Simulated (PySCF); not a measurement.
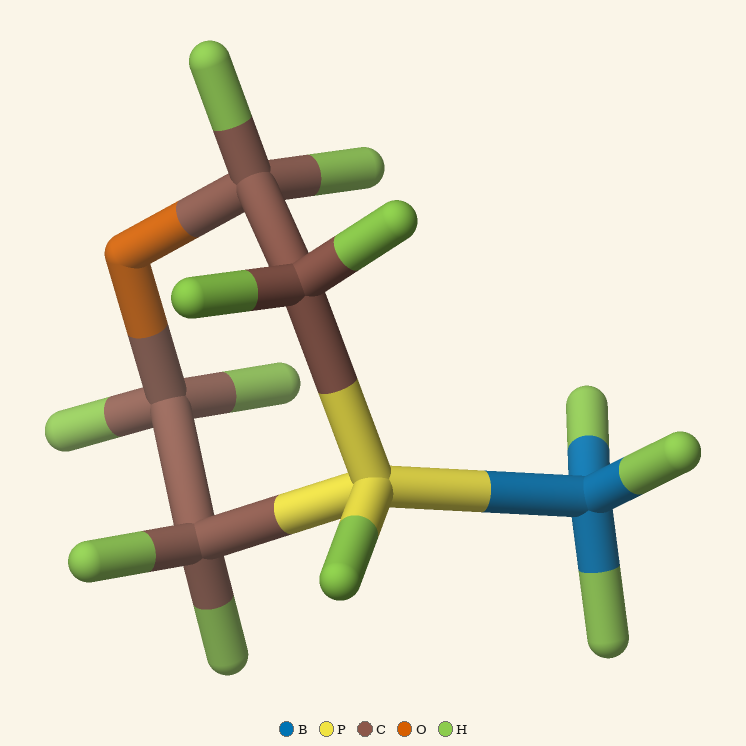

Computed geometry: GFN2-xTB optimisation. No frequency run is at hand to confirm it as a minimum. Level of theory: CAM-B3LYP/def2-SVPD, gas phase (PySCF 2.14.0). Excitations: vertical, linear response.

What does the calculation give?

The species is C₄H₁₂BOP (`[BH3-][PH+]1CCOCC1`).
- dipole moment: 3.68 D
- HOMO energy (Kohn–Sham orbital): −9.30 eV
- LUMO energy (Kohn–Sham orbital): 0.87 eV
- HOMO–LUMO gap: 10.17 eV
- mean static polarisability: 90.8 bohr³
- lowest vertical singlet excitation: 7.32 eV
- its oscillator strength: 0.000
- brightest of the 8 lowest singlets: 8.13 eV
- its oscillator strength: 0.04

The geometry is semi-empirical. Around B, P such bond lengths and angles can be off by a tenth of an ångström or more and by several degrees, and values that hang on the shape move with them.

Run time: the TDDFT CAM-B3LYP/def2-SVPD run behind this (19 atoms in its input) took 2.5 min on one thread (processor not recorded).
